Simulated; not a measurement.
# Lattice vibrations of LiBr along high-symmetry lines

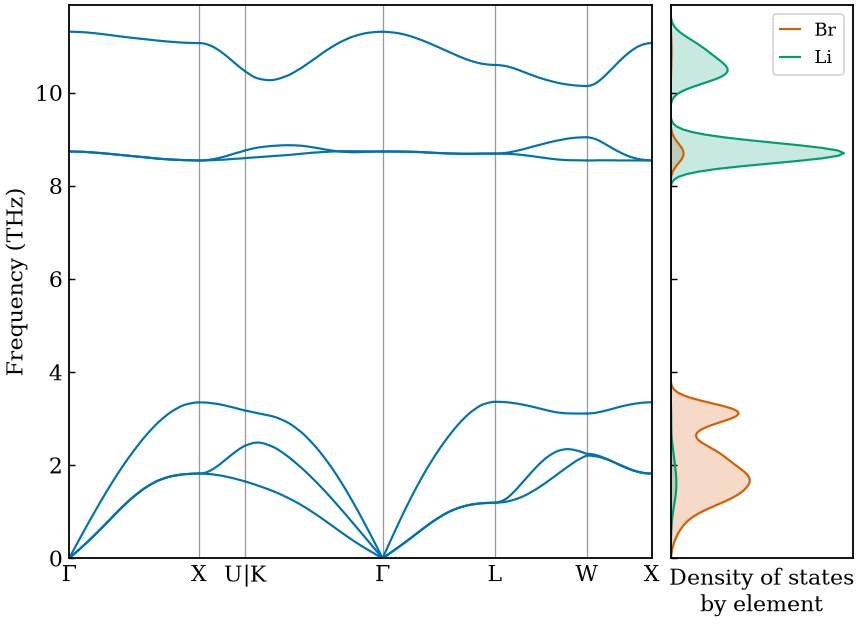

LiBr (space group F4̄3m, No. 216); a = 5.807 Å. Frequencies computed with PBEsol from force constants that density-functional perturbation theory gave on 4 × 4 × 4 wavevectors (a plane-wave cutoff of 420 eV and 8 × 8 × 8 k-points), at the computed lattice constants. The density of states beside it is slightly smoothed.

Six branches are drawn, three for each of the two atoms of the primitive cell. The top of the dispersion is 11.31 THz, reached at Γ. A gap from 3.36 to 8.54 THz parts the acoustic from the optical branches. Under the gap Br carries about 95 % of the kinetic energy, over it Li carries about 95 %. The slopes of the acoustic branches next to Γ give speeds of sound towards X of 1.4 km/s for the two transverse waves and 3.0 km/s for the longitudinal one. The LO–TO splitting is included. It puts the highest mode at Γ, approached from X, at 11.31 THz; without it all modes there would lie at 8.74 THz or below.

This is a hypothetical crystal: its structure was drawn up for calculations, not measured.

Measured cost: 38 s on 4 threads of Arm Neoverse V2, shared host (DFPT phonons, PBEsol, LiBr, 2 atoms, k-mesh 8×8×8, cutoff 420 eV, q-mesh 4×4×4).
